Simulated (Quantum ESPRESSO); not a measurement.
# CsI (caesium chloride type): gap and tunnelling decay against the lattice constant, part 3 of 4

How does squeezing or stretching CsI (caesium chloride type) change its quality as a tunnel barrier?

Quantum ESPRESSO 7.5; plane-wave DFT, PBE, GBRV ultrasoft pseudopotentials.

So far: The structure; Self-consistent run, a = 4.319 Å; Complex band structure, a = 4.319 Å; Self-consistent run, a = 4.457 Å.

The structure was built from a prototype and need not be the compound's stable phase.

**5. Complex bands with pwcond.x, a = 4.457 Å**

Level of this step: complex band structure by pwcond; plane-wave DFT, PBE, GBRV ultrasoft pseudopotentials (Quantum ESPRESSO).

Input file a1.cbs.in:

```
&inputcond
  outdir = './out'
  prefixl = 'a1.scf'
  band_file = 'a1.cbs'
  ikind = 0
  ewind = 4.0
  epsproj = 1e-05
  nz1 = 7
  energy0 = 5.5
  denergy = -0.22
/
3
  0.00000000 0.00000000 1.00000000
  0.50000000 0.00000000 1.00000000
  0.50000000 0.50000000 1.00000000
31
```

The run is started by

```bash
OMP_NUM_THREADS=1 mpirun -n 2 pwcond.x -in a1.cbs.in > a1.cbs.out
```

Log:

```text
[banner, memory and clock lines left out]
Program PWCOND v.7.5 starts
[citation notice left out]

[...]
./out/a1.scf.save/

     IMPORTANT: XC functional enforced from input :
     Exchange-correlation= PBE
                           (   1   4   3   4   0   0   0)
     Any further DFT definition will be discarded
     Please, verify this is what you really want

     Check: negative core charge=   -0.000002
     Reading collected, re-writing distributed wavefunctions

===== INPUT FILE containing the left lead =====

     GEOMETRY:

[...]
Right moving states:
   k1(2pi/a)   k2(2pi/a)   E-Ef (eV)
  -0.2553209  -0.0000000  -0.8800000
 Left moving states:
   k1(2pi/a)   k2(2pi/a)   E-Ef (eV)
   0.2553209  -0.0000000  -0.8800000

---  E-Ef =   -1.1000000  k =    0.5000000   0.5000000
---  ie =         31  ik =          3
 Nchannels of the left tip =            3
 Right moving states:
   k1(2pi/a)   k2(2pi/a)   E-Ef (eV)
  -0.1947022  -0.0000000  -1.1000000
  -0.1947022  -0.0000000  -1.1000000
  -0.3085288  -0.0000000  -1.1000000
 Left moving states:
   k1(2pi/a)   k2(2pi/a)   E-Ef (eV)
   0.1947022  -0.0000000  -1.1000000
   0.1947022  -0.0000000  -1.1000000
   0.3085288  -0.0000000  -1.1000000

[...]
```

Elapsed: 78 s, on 2 MPI ranks of Intel Xeon Platinum 8559C (Emerald Rapids), shared host; peak memory 0.15 GiB; 2.6 min of CPU time.

This step gave:

- peak of the smallest κ at the zone centre: 0.259 Å⁻¹
- energy of the peak at the zone centre: 1.76 eV
- peak of the smallest κ at (1/2, 0): 0.419 Å⁻¹
- peak of the smallest κ at (1/2, 1/2): 0.289 Å⁻¹

K across = (0, 0) in the cell's reciprocal vectors; values within 0.0025 1/Å of each other count once, columns are sorted by size at each energy, a dash where no further value was kept. The Im kz of the slowest decaying states by energy, zero at the highest filled level of the SCF mesh:

```
energy (eV)  decay 1 (Å⁻¹)  decay 2 (Å⁻¹)  decay 3 (Å⁻¹)
      -1.10          0.616           0.62           1.22
      -0.66          0.484          0.599           1.17
      -0.22           0.58           1.11           1.12
       0.00          0.074          0.253          0.569
       0.44          0.183          0.545          0.596
       0.88          0.228          0.519          0.828
       1.32          0.251          0.489          0.839
       1.54          0.256          0.472          0.839
       1.98          0.259          0.436          0.787
       2.42          0.251          0.393          0.702
       2.86          0.231          0.343          0.604
       3.08          0.217          0.313          0.548
       3.52          0.174           0.24          0.412
       3.96          0.091          0.125          0.192
       4.40          0.716           1.09           1.12
       4.62            0.7           1.05           1.09
       5.06          0.662          0.986           1.04
       5.50          0.131           0.62          0.912
```

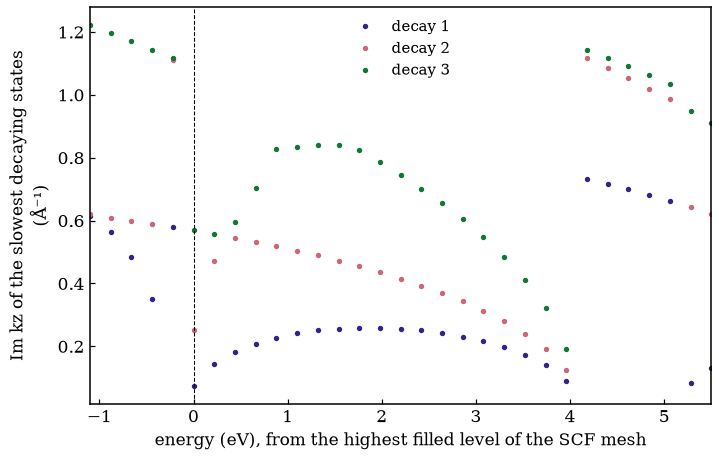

Im kz of the slowest decaying states, plotted against energy.

**6. Ground state, a = 4.595 Å**

Input file a2.scf.in:

```
&control
  prefix = 'a2.scf'
  outdir = './out'
  pseudo_dir = './pseudo'
  calculation = 'scf'
  tprnfor = .true.
/
&system
  ibrav = 0
  nat = 2
  ntyp = 2
  ecutwfc = 40
  ecutrho = 200
  occupations = 'fixed'
  nbnd = 12
/
&electrons
  conv_thr = 1e-09
  mixing_beta = 0.6
  electron_maxstep = 120
/
ATOMIC_SPECIES
  Cs  132.9055  cs_pbe_v1.uspp.F.UPF
  I   126.9045  i_pbe_v1.uspp.F.UPF
CELL_PARAMETERS angstrom
  4.59500000000000 0.00000000000000 0.00000000000000
  0.00000000000000 4.59500000000000 0.00000000000000
  0.00000000000000 0.00000000000000 4.59500000000000
ATOMIC_POSITIONS crystal
  Cs  0.000000000000 0.000000000000 0.000000000000
  I   0.500000000000 0.500000000000 0.500000000000
K_POINTS automatic
  6 6 6 0 0 0
```

The run is started by

```bash
OMP_NUM_THREADS=1 mpirun -n 2 pw.x -nk 2 -in a2.scf.in > a2.scf.out
```

Log:

```text
[banner, memory and clock lines left out]
Program PWSCF v.7.5 starts
[...]
Message from routine setup:
[...]
number of electrons       =        16.00
     number of Kohn-Sham states=           12
     kinetic-energy cutoff     =      40.0000  Ry
     charge density cutoff     =     200.0000  Ry
[...]
number of k points=    20
[...]
Dense  grid:    31343 G-vectors     FFT dimensions: (  40,  40,  40)
[...]
Starting wfcs are   17 randomized atomic wfcs
[...]
estimated scf accuracy    <       0.03130905 Ry
[...]
estimated scf accuracy    <       0.00248641 Ry
[...]
estimated scf accuracy    <       0.00025973 Ry
[...]
estimated scf accuracy    <       0.00000871 Ry
[...]
estimated scf accuracy    <       0.00000023 Ry
[...]
estimated scf accuracy    <          2.3E-09 Ry
[...]
highest occupied, lowest unoccupied level (ev):     2.9772    6.8047
!    total energy              =    -128.94263765 Ry
     estimated scf accuracy    <          1.2E-10 Ry
[...]
one-electron contribution =      -4.40157534 Ry
     hartree contribution      =       8.29766732 Ry
     xc contribution           =     -78.72415770 Ry
     ewald contribution        =     -54.11457193 Ry
     convergence has been achieved in   7 iterations
[...]
Total force =     0.000000     Total SCF correction =     0.000000
[...]
```

It took 5.7 s on 2 MPI ranks; peak memory 0.15 GiB.

Numbers from this step:

| Property | Result |
| --- | --- |
| free energy | -1754.3540 eV |
| valence top, on the run's zero | 2.977 eV |
| conduction bottom, on the run's zero | 6.805 eV |
| gap by band count | 3.827 eV |

The run needed 7 iterations to bring the estimated error under 1e-09 Ry.

**7. Complex band structure, a = 4.595 Å**

a2.cbs.in, as its differences from the input of step 5:

```diff
@@ -2,4 +2,4 @@
   outdir = './out'
-  prefixl = 'a1.scf'
-  band_file = 'a1.cbs'
+  prefixl = 'a2.scf'
+  band_file = 'a2.cbs'
   ikind = 0
```

The run is started by

```bash
OMP_NUM_THREADS=1 mpirun -n 2 pwcond.x -in a2.cbs.in > a2.cbs.out
```

Log:

```text
[banner, memory and clock lines left out]
Program PWCOND v.7.5 starts
[citation notice left out]

[...]
./out/a2.scf.save/

     IMPORTANT: XC functional enforced from input :
     Exchange-correlation= PBE
                           (   1   4   3   4   0   0   0)
     Any further DFT definition will be discarded
     Please, verify this is what you really want

     Check: negative core charge=   -0.000002
     Reading collected, re-writing distributed wavefunctions

===== INPUT FILE containing the left lead =====

     GEOMETRY:

[...]
-0.2957725  -0.0000000  -0.8800000
 Left moving states:
   k1(2pi/a)   k2(2pi/a)   E-Ef (eV)
   0.0973799  -0.0000000  -0.8800000
   0.0974222  -0.0000000  -0.8800000
   0.2957725  -0.0000000  -0.8800000

---  E-Ef =   -1.1000000  k =    0.5000000   0.5000000
---  ie =         31  ik =          3
 Nchannels of the left tip =            3
 Right moving states:
   k1(2pi/a)   k2(2pi/a)   E-Ef (eV)
  -0.2885289  -0.0000000  -1.1000000
  -0.2885538  -0.0000000  -1.1000000
  -0.3717303  -0.0000000  -1.1000000
 Left moving states:
   k1(2pi/a)   k2(2pi/a)   E-Ef (eV)
   0.2885289  -0.0000000  -1.1000000
   0.2885289  -0.0000000  -1.1000000
   0.3717303  -0.0000000  -1.1000000

[...]
```

It took 86 s on 2 MPI ranks; peak memory 0.16 GiB.

Numbers from this step:

- peak of the smallest κ at the zone centre: 0.265 Å⁻¹
- peak of the smallest κ at (1/2, 0): 0.422 Å⁻¹
- peak of the smallest κ at (1/2, 1/2): 0.303 Å⁻¹

K across = (0, 0) in the cell's reciprocal vectors; values within 0.0025 1/Å of each other count once, columns are sorted by size at each energy, a dash where no further value was kept. Table of Im kz of the slowest decaying states by energy, zero at the highest filled level of the SCF mesh:

```
energy (eV)  decay 1 (Å⁻¹)  decay 2 (Å⁻¹)  decay 3 (Å⁻¹)
      -1.10          0.637          0.683           1.20
      -0.44           0.44          0.609           1.11
       0.00          0.088          0.332          0.588
       0.44          0.195          0.563          0.712
       1.10          0.251          0.521          0.845
       1.76          0.265          0.469          0.845
       2.64           0.24          0.381          0.688
       3.30          0.179          0.291           0.53
       3.96          0.153          0.287          0.746
       4.84          0.676           0.99           1.02
       5.50          0.133          0.611          0.879
```

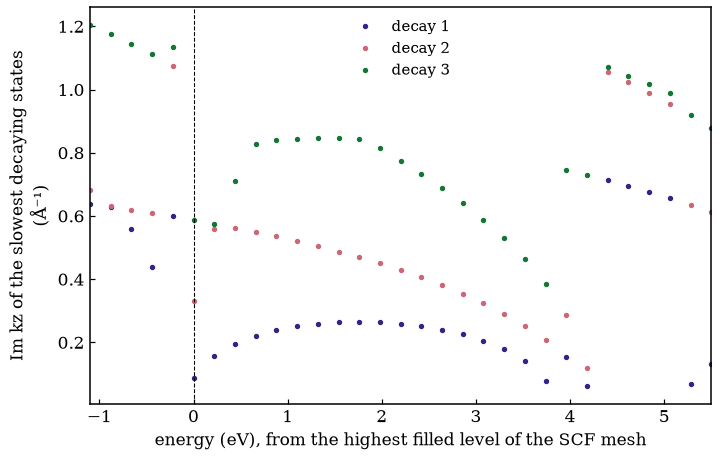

Im kz of the slowest decaying states, plotted against energy.

K across = (1/2, 0) in the cell's reciprocal vectors; values within 0.0025 1/Å of each other count once, columns are sorted by size at each energy, a dash where no further value was kept. The Im kz of the slowest decaying states by energy, zero at the highest filled level of the SCF mesh:

```
energy (eV)  decay 1 (Å⁻¹)  decay 2 (Å⁻¹)  decay 3 (Å⁻¹)
      -1.10          0.307            0.7           0.82
      -0.66           0.21          0.536          0.816
       0.00          0.025          0.216          0.385
       0.44          0.325          0.431          0.449
       0.88          0.376          0.453          0.539
       1.54          0.411          0.456          0.589
       1.98           0.42          0.443          0.597
       2.42          0.418          0.421          0.567
       2.86          0.381          0.417          0.526
       3.52          0.295          0.399          0.457
       3.96          0.196          0.381          0.404
       4.40          0.309          0.339          0.358
       5.06           0.18          0.311          0.378
       5.50          0.128           0.27          0.295
```

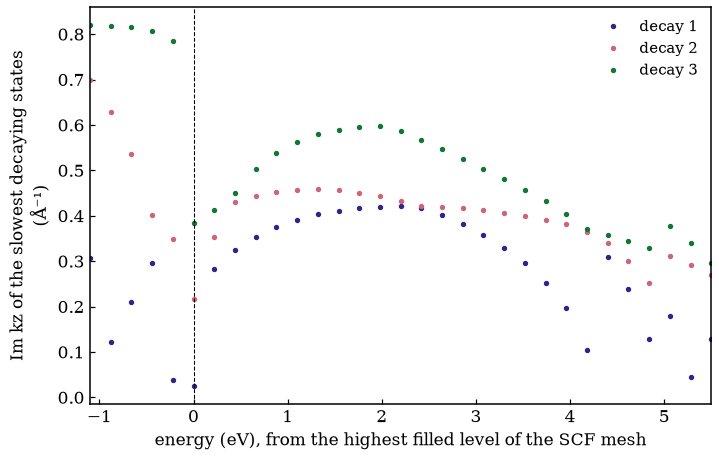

Im kz of the slowest decaying states against energy.

K across = (1/2, 1/2) in the cell's reciprocal vectors; values within 0.0025 1/Å of each other count once, columns are sorted by size at each energy, a dash where no further value was kept. The Im kz of the slowest decaying states by energy, zero at the highest filled level of the SCF mesh:

```
energy (eV)  decay 1 (Å⁻¹)  decay 2 (Å⁻¹)  decay 3 (Å⁻¹)
      -1.10          0.617           1.35           1.86
      -0.66          0.265          0.602           1.31
      -0.22          0.435          0.584           1.26
       0.00          0.011          0.482          0.574
       0.44          0.199           0.55           1.19
       0.88          0.256          0.526          0.596
       1.32          0.285          0.498           0.63
       1.54          0.294          0.482          0.645
       1.98          0.302          0.447           0.67
       2.42          0.301          0.407          0.695
       2.86          0.292          0.359          0.732
       3.08          0.283          0.332          0.771
       3.52           0.26          0.266          0.738
       3.96          0.172          0.226            0.7
       4.40          0.174          0.656           1.30
       4.62          0.136          0.631           1.28
       5.06          0.574           1.22           1.32
       5.50          0.501           1.16           1.26
```

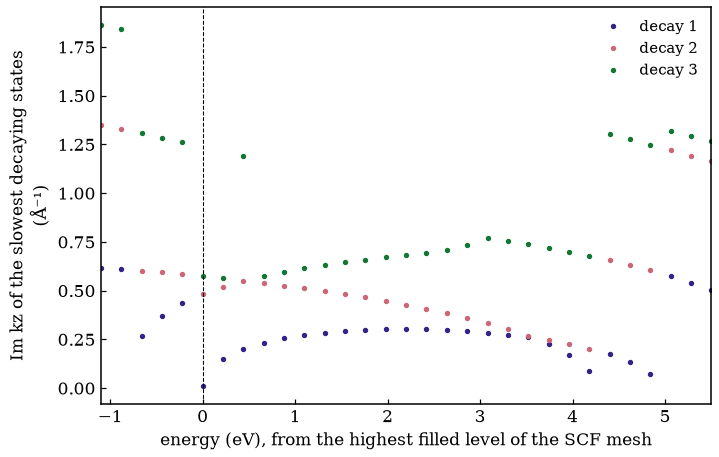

Im kz of the slowest decaying states against energy.

**8. SCF with pw.x, a = 4.733 Å**

a3.scf.in, as its differences from the input of step 6:

```diff
@@ -1,3 +1,3 @@
 &control
-  prefix = 'a2.scf'
+  prefix = 'a3.scf'
   outdir = './out'
@@ -25,5 +25,5 @@
 CELL_PARAMETERS angstrom
-  4.59500000000000 0.00000000000000 0.00000000000000
-  0.00000000000000 4.59500000000000 0.00000000000000
-  0.00000000000000 0.00000000000000 4.59500000000000
+  4.73300000000000 0.00000000000000 0.00000000000000
+  0.00000000000000 4.73300000000000 0.00000000000000
+  0.00000000000000 0.00000000000000 4.73300000000000
 ATOMIC_POSITIONS crystal
```

The run is started by

```bash
OMP_NUM_THREADS=1 mpirun -n 2 pw.x -nk 2 -in a3.scf.in > a3.scf.out
```

Log:

```text
[banner, memory and clock lines left out]
Program PWSCF v.7.5 starts
[...]
Message from routine setup:
[...]
number of electrons       =        16.00
     number of Kohn-Sham states=           12
     kinetic-energy cutoff     =      40.0000  Ry
     charge density cutoff     =     200.0000  Ry
[...]
number of k points=    20
[...]
Dense  grid:    34265 G-vectors     FFT dimensions: (  45,  45,  45)
[...]
Starting wfcs are   17 randomized atomic wfcs
[...]
estimated scf accuracy    <       0.03634044 Ry
[...]
estimated scf accuracy    <       0.00314269 Ry
[...]
estimated scf accuracy    <       0.00030789 Ry
[...]
estimated scf accuracy    <       0.00000901 Ry
[...]
estimated scf accuracy    <       0.00000029 Ry
[...]
estimated scf accuracy    <       0.00000001 Ry
[...]
highest occupied, lowest unoccupied level (ev):     2.3002    5.8655
!    total energy              =    -128.94269085 Ry
     estimated scf accuracy    <          2.9E-10 Ry
[...]
one-electron contribution =      -6.75978451 Ry
     hartree contribution      =       9.04367980 Ry
     xc contribution           =     -78.68983186 Ry
     ewald contribution        =     -52.53675428 Ry
     convergence has been achieved in   7 iterations
[...]
Total force =     0.000000     Total SCF correction =     0.000000
[...]
```

Elapsed: 6.3 s, on 2 MPI ranks; peak memory 0.22 GiB; 12 s of CPU time.

Read from the output:

- free energy: -1754.3547 eV
- valence top, on the run's zero: 2.300 eV
- conduction bottom, on the run's zero: 5.865 eV
- gap by band count: 3.565 eV

**9. Complex band structure, a = 4.733 Å**

a3.cbs.in, as its differences from the input of step 7:

```diff
@@ -2,4 +2,4 @@
   outdir = './out'
-  prefixl = 'a2.scf'
-  band_file = 'a2.cbs'
+  prefixl = 'a3.scf'
+  band_file = 'a3.cbs'
   ikind = 0
```

The run is started by

```bash
OMP_NUM_THREADS=1 mpirun -n 2 pwcond.x -in a3.cbs.in > a3.cbs.out
```

Log:

```text
[banner, memory and clock lines left out]
Program PWCOND v.7.5 starts
[citation notice left out]

[...]
./out/a3.scf.save/

     IMPORTANT: XC functional enforced from input :
     Exchange-correlation= PBE
                           (   1   4   3   4   0   0   0)
     Any further DFT definition will be discarded
     Please, verify this is what you really want

     Check: negative core charge=   -0.000002
     Reading collected, re-writing distributed wavefunctions

===== INPUT FILE containing the left lead =====

     GEOMETRY:

[...]
---  ie =         30  ik =          3
 Nchannels of the left tip =            3
 Right moving states:
   k1(2pi/a)   k2(2pi/a)   E-Ef (eV)
  -0.2087899  -0.0000000  -0.8800000
  -0.2087899  -0.0000000  -0.8800000
  -0.3500218  -0.0000000  -0.8800000
 Left moving states:
   k1(2pi/a)   k2(2pi/a)   E-Ef (eV)
   0.2087899  -0.0000000  -0.8800000
   0.2087899  -0.0000000  -0.8800000
   0.3500218  -0.0000000  -0.8800000

---  E-Ef =   -1.1000000  k =    0.5000000   0.5000000
---  ie =         31  ik =          3
 Nchannels of the left tip =            0
 Right moving states:
   k1(2pi/a)   k2(2pi/a)   E-Ef (eV)
 Left moving states:
   k1(2pi/a)   k2(2pi/a)   E-Ef (eV)

[...]
```

Elapsed: 99 s, on 2 MPI ranks; peak memory 0.17 GiB.

Numbers from this step:

```
peak of the smallest κ at the zone centre : 0.269 Å⁻¹
energy of the peak at the zone centre     : 1.54 eV
peak of the smallest κ at (1/2, 0)        : 0.424 Å⁻¹
peak of the smallest κ at (1/2, 1/2)      : 0.316 Å⁻¹
```

K across = (0, 0) in the cell's reciprocal vectors; values within 0.0025 1/Å of each other count once, columns are sorted by size at each energy, a dash where no further value was kept. The Im kz of the slowest decaying states by energy, zero at the highest filled level of the SCF mesh:

```
energy (eV)  decay 1 (Å⁻¹)  decay 2 (Å⁻¹)  decay 3 (Å⁻¹)
      -1.10          0.656          0.741           1.18
      -0.44          0.524          0.627           1.08
       0.00          0.098          0.404          0.604
       0.44          0.205          0.579          0.817
       1.10           0.26          0.535          0.853
       1.76          0.269          0.482          0.851
       2.64           0.23          0.394          0.712
       3.30          0.138          0.307          0.561
       3.96          0.185          0.341          0.743
       4.84          0.669           0.96          0.975
       5.50          0.139          0.599          0.845
```

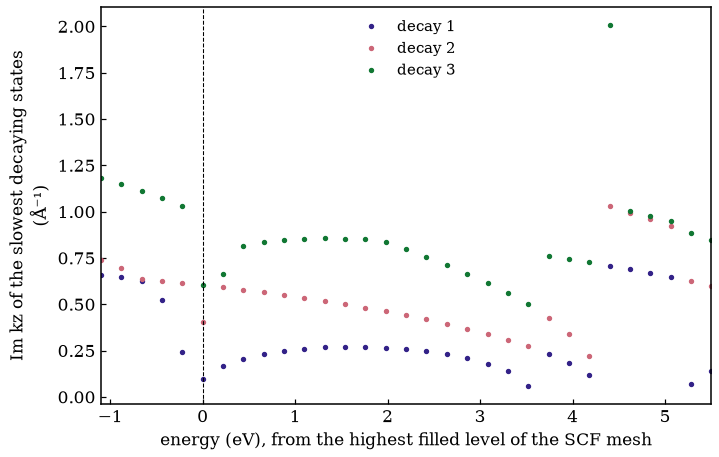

Im kz of the slowest decaying states against energy.

[end of part 3 of 4]

[Logs are printed without paths, hosts, clocks, repeated set-up lines and the standing remarks that a program may print on its own settings, such as how far it seeks lower states.]

[Hosts, paths, dates, database ids (printed as entryN), source tags and the programs' standing remarks are cut or masked in the printed files.]

[Maps of the electrostatic potential energy from the unnamed code leave out the sawtooth potential of an applied field or a dipole correction, so their vacuum need not be flat; planar profiles and work functions include it.]
